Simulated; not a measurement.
# Abstraction of H: SnH(NH2)3 + C2H5Te → Sn(NH2)3 + C2H6Te

Species: SnH(NH2)3, singlet; C2H5Te `CC[Te]`, doublet; Sn(NH2)3, doublet; C2H6Te `CC[TeH]`, singlet. A radical takes H: the energy is the difference in strength between the Sn–H bond broken and the Te–H bond made.

Shapes, held fixed at every level: PBE0-D4/def2-TZVP. Flexible molecules stand in one conformer, not always the lowest. Programs: an electronic-structure code. Electronic energies: no zero-point or thermal term.

```json
{"level": "MP2/def2-TZVPP", "kind": "perturbation theory", "ΔE (kJ/mol)": "+9.9", "less CCSD(T)/def2-TZVPP": "+0.5", "core time (sum over the molecules)": "–"}
{"level": "PBE-D4/def2-TZVPP", "kind": "GGA", "ΔE (kJ/mol)": "-29.4", "less CCSD(T)/def2-TZVPP": "-38.8", "core time (sum over the molecules)": "74 s"}
{"level": "r2SCAN-D4/def2-TZVPP", "kind": "meta-GGA", "ΔE (kJ/mol)": "-17.1", "less CCSD(T)/def2-TZVPP": "-26.5", "core time (sum over the molecules)": "2.7 min"}
{"level": "B3LYP-D4/def2-TZVPP", "kind": "global hybrid", "ΔE (kJ/mol)": "-15.0", "less CCSD(T)/def2-TZVPP": "-24.4", "core time (sum over the molecules)": "1.9 min"}
{"level": "wB97X-V/def2-TZVPP", "kind": "range-separated hybrid", "ΔE (kJ/mol)": "+10.8", "less CCSD(T)/def2-TZVPP": "+1.4", "core time (sum over the molecules)": "3.3 min"}
{"level": "B2PLYP/def2-TZVPP", "kind": "double hybrid", "ΔE (kJ/mol)": "-3.5", "less CCSD(T)/def2-TZVPP": "-12.9", "core time (sum over the molecules)": "2 min"}
{"level": "CCSD(T)/def2-TZVPP", "kind": "coupled cluster or CI", "ΔE (kJ/mol)": "+9.4", "less CCSD(T)/def2-TZVPP": "0.0", "core time (sum over the molecules)": "26 min"}
```

The highest level, CCSD(T)/def2-TZVPP, gives ΔE = +9.4 kJ/mol; the levels span -29.4 to +10.8. They disagree on the sign: 3 of 7 are positive. The column of differences is taken from that level and isn't an error. No measured value is set beside it here. Open shells run unrestricted. For atoms past krypton def2 sets carry core potentials with scalar relativity. Outer-core shells of Sn, Te are correlated, in sets that cover them unevenly. Core time is wall time times threads, on shared x86 and Arm servers, and rough.

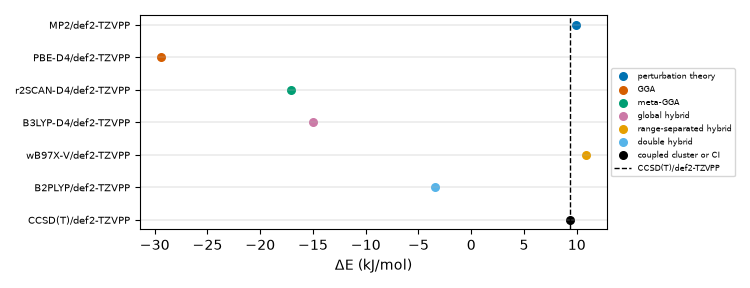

The values of the table, level by level.

Cost: 27 timed runs behind this (inputs of 8 to 11 atoms) took 2.4 s to 3.6 min of wall time each (median 10 s), on 2 to 4 threads of AMD EPYC 7R13 or Intel Xeon Platinum 8259CL (where recorded), plus one NVIDIA H100 GPU for one of the runs. For example: PBE-D4/def2-TZVPP single point (4 runs), 2.4 to 12 s each on 2 to 4 threads; r2SCAN-D4/def2-TZVPP single point (4 runs), 3.7 to 29 s each on 2 to 4 threads; wB97X-V/def2-TZVPP single point (4 runs), 7 to 28 s each on 2 to 4 threads; PBE0-D4/def2-TZVP vibrational analysis (3 runs), 1.9 to 2.3 min each on 2 to 4 threads. This isn't a like-for-like benchmark. Some hosts and some GPUs were shared, and the program was a development build.
